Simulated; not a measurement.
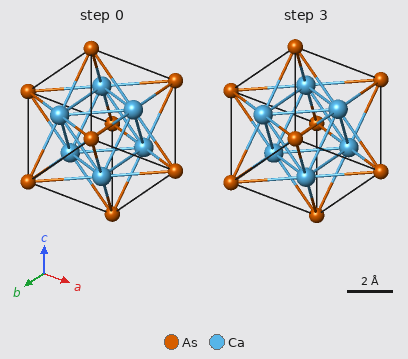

The structure of a crystal of Ca3As (a generated structure, set up in Pm-3m) before (left) and after (right) a relaxation, at one scale.

Style: ball-and-stick. Shown: the cell of the calculation, from a free direction.

The start is a swapped structure.

Theory: DFT, PAW plane waves, PBE.

The input:
```yaml
crystal:
  lattice:
    - [4.775867, 0.0, 0.0]
    - [0.0, 4.775867, 0.0]
    - [0.0, 0.0, 4.775867]
  atoms:
    - { symbol: As, position: [0.0, 0.0, 0.0] }
    - { symbol: Ca, position: [0.0, 0.5, 0.5] }
    - { symbol: Ca, position: [0.5, 0.0, 0.5] }
    - { symbol: Ca, position: [0.5, 0.5, 0.0] }
  symmetry: { tolerance: 0.0003 }
kpoints:
  mp_grid: { grid: [7, 7, 7], shift: [0, 0, 0] }
magnetization:
  spin_polarized: false
scf:
  occupations: { method: fermi_dirac }
  lower_state_search: "off"
hamiltonian:
  pseudopotentials: { kind: paw }
  xc: pbe
basis:
  ecutwfc: 420
  fft_grid_basis: typed
relax:
  max_steps: 40
  cell: { p_target: 0.0 }
output:
  forces: true
  stress: true
  eigenvalues: true
  bader: true
  populations: true
  elf: true
  write_potential: true
  volumetric_format: npy
  dos:
    e_range: [-12, 8]
    de: 0.05
    projected: { site_lists: { As: [As], Ca: [Ca] } }
  write_density: true
checkpoint:
  read: saved_state
```

Run as
```bash
dft run input.yaml --threads 2 --pin off --max-ram 3584MiB --backend cpu --events-out ev --progress --plain --runs-dir out
```

Describe what moved and what it gained.

Answer. No atom moves by more than 0.005 Å relative to the cell. The drawn cell changes as follows: a = b = c 4.776 → 4.859 Å (+1.7 %); the volume changes by +5.3 %. Some distances before and after: As1–Ca2 3.377 → 3.436 Å, Ca2–Ca3 3.377 → 3.436 Å. The space group stays Pm-3m (No. 221). After 2 accepted moves (3 points after the start) the energy has fallen by 7.0 meV per atom. All forces vanish by symmetry, so only the cell relaxes. The pressure goes from 1.60 to 0.03 GPa. At 1 point the geometry stayed and the basis and grid were re-selected for the new cell (energy shift of 0.1 meV per atom at most each time).

Timing: the run behind this (4 atoms in its input) took 30 s of wall time on 2 threads of Intel Xeon Platinum 8259CL (Skylake/Cascade Lake). The host was shared with other jobs. The program was a development build.
